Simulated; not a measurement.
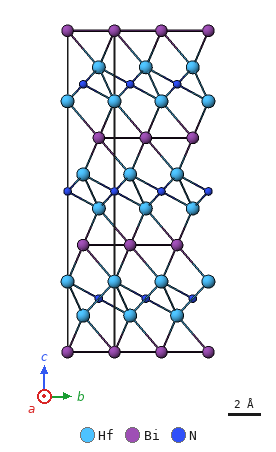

This is the input geometry for a relaxation of solid Hf2BiN (a generated structure, set up in R-3m). A ball-and-stick model of the conventional cell (3 times the calculation's cell), repeated 1 × 3 × 1 with one cell outlined, seen along the a axis. Lengths and directions refer to the drawn axes.

Case: cell and atoms relaxed tightly for response.

Computed with DFT PBEsol, scalar-relativistic, plane waves, PAW.

The input:
```yaml
crystal:
  lattice:
    - [1.7193693239, 0.992678342, 6.7954321974]
    - [-1.7193693239, 0.992678342, 6.7954321974]
    - [0.0, -1.985356684, 6.7954321974]
  atoms:
    - { symbol: Hf, position: [0.2195650059, 0.2195650059, 0.2195650059] }
    - { symbol: Hf, position: [0.7804349941, 0.7804349941, 0.7804349941] }
    - { symbol: Bi, position: [0.0, 0.0, 0.0] }
    - { symbol: "N", position: [0.5, 0.5, 0.5] }
basis:
  ecutwfc: 420
kpoints:
  mp_grid: { grid: [15, 15, 15] }
hamiltonian:
  xc: pbesol
scf:
  occupations: { method: fermi_dirac, width: 0.15 }
output:
  forces: true
  stress: true
  eigenvalues: true
relax:
  adjacent_minimum: "off"
  f_tol: 0.001
  max_steps: 60
  cell: { stress_tol: 0.01 }
```

Predict the outcome.

After 6 accepted moves (8 points after the start) the energy has fallen by 1.4 meV per atom. The largest force component goes from 0.033 to 0.00013 eV/Å. The pressure goes from 0.27 to 0.00 GPa. The SCF was repeated twice at an unchanged geometry on a basis and grid sized afresh for the cell, which shifted the energy by 0.1 meV per atom at most. The atoms keep their places relative to the cell (all moves are under 0.005 Å). The volume changes by +0.3 %, with a = b 3.439 → 3.409 Å (−0.9 %), c 20.386 → 20.794 Å (+2.0 %). Among the contacts that change: Bi3–Bi3 3.439 → 3.409 Å, Hf1–Hf1 3.439 → 3.409 Å, Hf1–Bi3 3.053 → 3.079 Å, Hf1–Hf2 2.931 → 2.949 Å. The space group stays R-3m (No. 166).

Step by step:

```csv
step,"E − E(0), meV/atom","largest force component, eV/Å","pressure, GPa","volume, Å³/atom",note
0,0.00,0.0328,0.27,17.397,
1,-0.99,0.0998,-0.40,17.462,
2,-1.19,0.0313,-0.13,17.466,
3,-1.27,0.0016,0.19,17.417,
4,-1.25,0.0004,0.01,17.440,
5,-1.25,0.0004,0.00,17.441,
6,-1.36,0.0004,0.01,17.441,"same geometry, new basis"
7,-1.36,0.0001,0.00,17.443,
8,-1.37,0.0001,0.00,17.443,"same geometry, new basis"
```

Final geometry:

```
Hf Bi N
1.0
     1.70464    0.98418    6.93140
    -1.70464    0.98418    6.93140
     0.00000   -1.96835    6.93140
Hf Bi N
2 1 1
Direct
  0.21948 0.21948 0.21948
  0.78052 0.78052 0.78052
  0.00000 0.00000 0.00000
  0.50000 0.50000 0.50000
```

The end point in the same view:

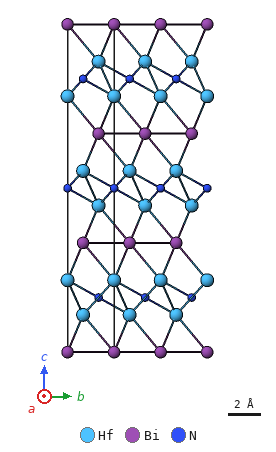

Cost: the PBEsol cell relaxation behind this (4 atoms in its input) took 8.6 min on one thread (processor not recorded). The program was a development build.
